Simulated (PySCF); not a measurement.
FH9OSi4

The calculation's input:

```
{"job": {"kind": "nmr", "xc": "PBE0", "basis": "pcSseg-1"}, "charge": 0, "multiplicity": 1}
O     -1.455657     1.200934    -1.592875
Si    -1.269343     0.746090    -0.031584
Si    -2.038962    -1.427249    -0.067572
Si     0.959462     1.107296     0.554827
F      1.427918     2.316078    -0.451467
Si     2.525873    -0.572292     0.295497
H     -1.137396     2.035696    -1.927430
H     -2.128072     1.643532     0.776488
H     -3.242811    -1.594953     0.751613
H     -2.369296    -1.945956    -1.394975
H     -1.031640    -2.334468     0.501489
H      1.115206     1.821204     1.830402
H      2.301985    -1.340801    -0.934223
H      3.923191    -0.131940     0.254853
H      2.415127    -1.515180     1.413044
```

Run with:

```sh
OMP_NUM_THREADS=1 python probes_run.py task.json out
```

Geometry: GFN2-xTB.

All numbers below come from PBE0/pcSseg-1, SCF density, gas phase, non-relativistic (PySCF).

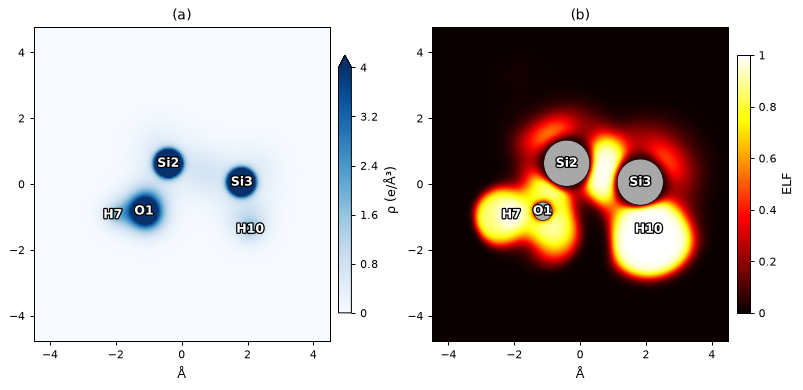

Figure 1. (a) total electron density; (b) electron localisation function on the plane of atoms Si2, Si3 and H10. Grey discs cover the atomic cores in the ELF map.

### Describe what can be read from this map.

Atoms in the plane: O, Si and H. Si–O (1.64 Å): ρ at the midpoint is about 1.1 e/Å³; the ELF peaks at about 0.85 between the atoms (a shared but strongly polarised pair). Si–Si (2.31 Å): ρ is about 0.69 e/Å³ halfway; the ELF peaks at about 1 between the atoms: a shared electron pair. O–H (0.95 Å): ρ is about 3.7 e/Å³ halfway; the ELF climbs to about 1 towards the hydrogen, as it does in any bond to H: a covalent bond by its length. Si–H (1.46 Å): ρ at the midpoint is about 0.8 e/Å³; the ELF climbs to about 1 towards the hydrogen. The ELF also peaks beside O1, away from the bonds: lone-pair regions.

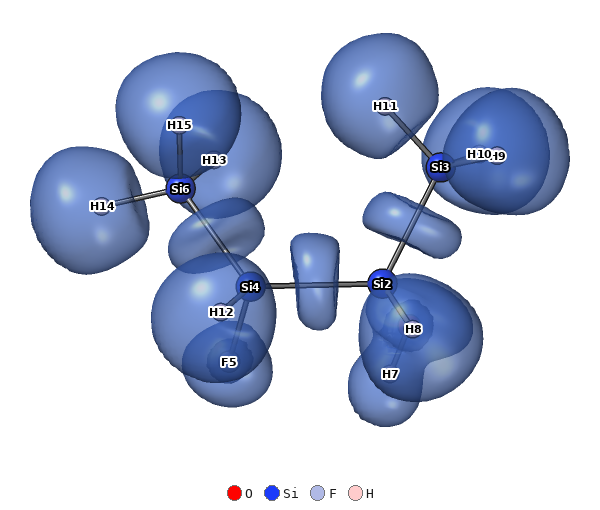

Figure 2. Isosurface of the electron localisation function at 0.75 (blue), seen across its widest extent. Core shells and regions of very low density are left out.

### What do the ELF domains correspond to?

The surface consists of three regions between bonded Si–Si atoms (shared pairs), eight regions around hydrogen nuclei, one region wrapped around F (its lone pairs, merged into a ring or cap) and one joined region spread over several atoms (H, O), in which their bonds and any lone pairs are merged. Profiles from the grid: Si–F (1.64 Å): the ELF peaks at about 0.80 in the valence shell of F, 0.6 Å from its nucleus, and is about 0.50 at the midpoint.

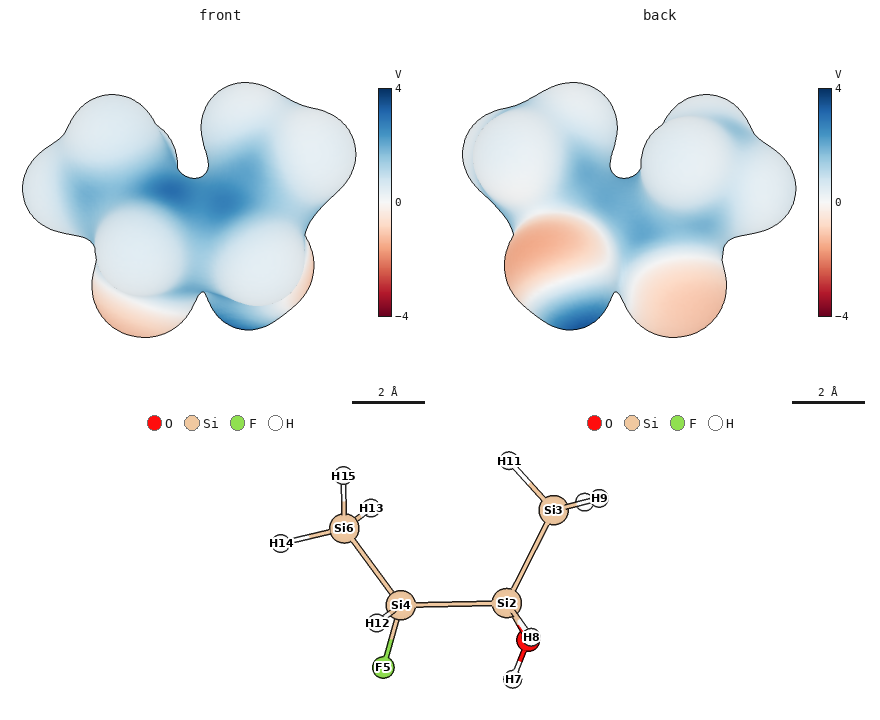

Figure 3. The electrostatic potential painted on the density surface at 0.004 e/bohr³, seen from the front and from behind; the colour scale runs from red (negative) to blue (positive). The bare structure is drawn below in the same view.

### Where is the surface potential most negative and most positive?

The most negative region (about −1.4 V) lies over O1, the most positive (about +3.1 V) over H7. O1 is a likely acceptor of a hydrogen bond.

### What dipole moment does the calculation give?

Its dipole moment is 0.86 D.

The PBE0/pcSseg-1 NMR shielding run behind this (15 atoms in its input) took 57 s (wall time) on one thread of Arm Neoverse N1, with a peak memory of 0.8 GiB. The host was shared with other jobs.
